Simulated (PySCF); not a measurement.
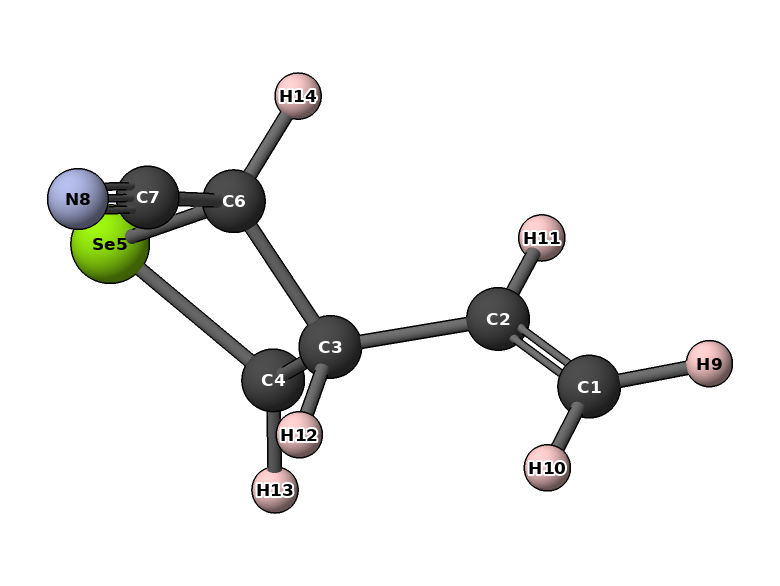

The questions are on Mulliken spin populations. State: neutral, doublet. Computed geometry: GFN2-xTB optimisation. No frequency run is at hand to confirm it as a minimum. Level of theory: UKS B3LYP, def2-TZVP-core on Se, pcH-1 on C H N, non-relativistic (PySCF 2.14.0).

Give the Mulliken spin populations atom by atom.

| atom | value (e) |
| --- | --- |
| C1 | 0.00 |
| C2 | 0.02 |
| C3 | −0.06 |
| C4 | 0.85 |
| Se5 | 0.17 |
| C6 | 0.00 |
| C7 | 0.00 |
| N8 | 0.00 |
| H9 | 0.00 |
| H10 | 0.00 |
| H11 | 0.00 |
| H12 | 0.04 |
| H13 | −0.02 |
| H14 | 0.00 |

Mulliken values depend strongly on the basis set. The geometry is semi-empirical. Around Se such bond lengths and angles can be off by a tenth of an ångström or more and by several degrees, and values that hang on the shape move with them.

The PySCF run behind this (14 atoms in its input) took 3.7 min on one thread of Arm Neoverse V2, with a peak memory of 1.3 GiB. The host was shared, so the time is rough.
